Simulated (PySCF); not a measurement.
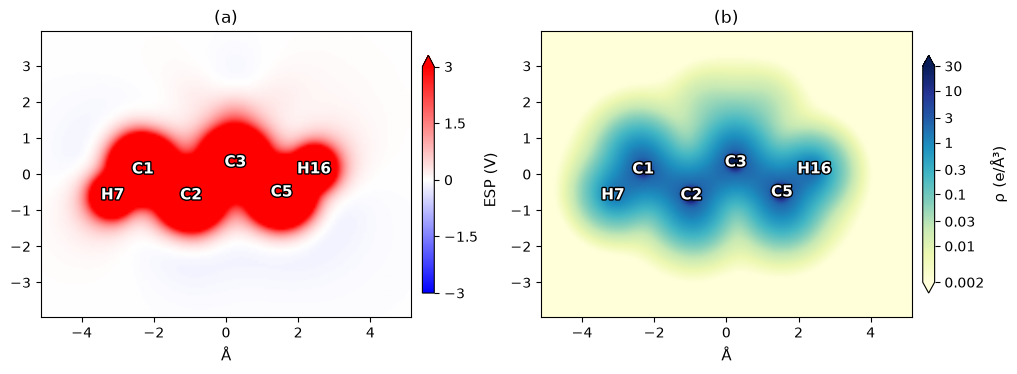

Figure. C$_{5}$H$_{12}$ (SMILES CCC(C)C). (a) electrostatic potential; (b) electron density on the plane of atoms C2, C3 and C5.

Geometry: PBE0-D3(BJ)/def2-SVP.

All numbers below come from wB97X-D/pcSseg-1, SCF density, in a chloroform solvent model, non-relativistic in PySCF 2.14.0.

```yaml
atoms:
  - { symbol: C, position_ang: [2.0791, 0.0178, 0.0282] }
  - { symbol: C, position_ang: [0.7739, -0.6225, -0.4204] }
  - { symbol: C, position_ang: [-0.4835, -0.0825, 0.2668] }
  - { symbol: C, position_ang: [-0.7031, 1.4027, -0.0037] }
  - { symbol: C, position_ang: [-1.7082, -0.8930, -0.1438] }
  - { symbol: H, position_ang: [2.1241, 1.0880, -0.2254] }
  - { symbol: H, position_ang: [2.9444, -0.4664, -0.4491] }
  - { symbol: H, position_ang: [2.2111, -0.0692, 1.1193] }
  - { symbol: H, position_ang: [0.6571, -0.5040, -1.5139] }
  - { symbol: H, position_ang: [0.8258, -1.7108, -0.2426] }
  - { symbol: H, position_ang: [-0.3434, -0.2104, 1.3572] }
  - { symbol: H, position_ang: [-1.6175, 1.7645, 0.4913] }
  - { symbol: H, position_ang: [0.1330, 2.0194, 0.3578] }
  - { symbol: H, position_ang: [-0.8147, 1.5901, -1.0852] }
  - { symbol: H, position_ang: [-1.8926, -0.8017, -1.2274] }
  - { symbol: H, position_ang: [-2.6144, -0.5467, 0.3769] }
  - { symbol: H, position_ang: [-1.5779, -1.9630, 0.0816] }
```

Read the bonding off the picture.

The section cuts through C and H sites. C–C (1.52 Å): ρ at the midpoint is about 1.6 e/Å³. C–H (1.10 Å): ρ is about 1.9 e/Å³ halfway. The potential has no marked negative region in this plane.

The wB97X-D/pcSseg-1 NMR shielding run behind this (17 atoms in its input) took 20 s of wall time on one thread of Arm Neoverse V2, with a peak memory of 0.84 GiB. The host was shared, so the time is rough.
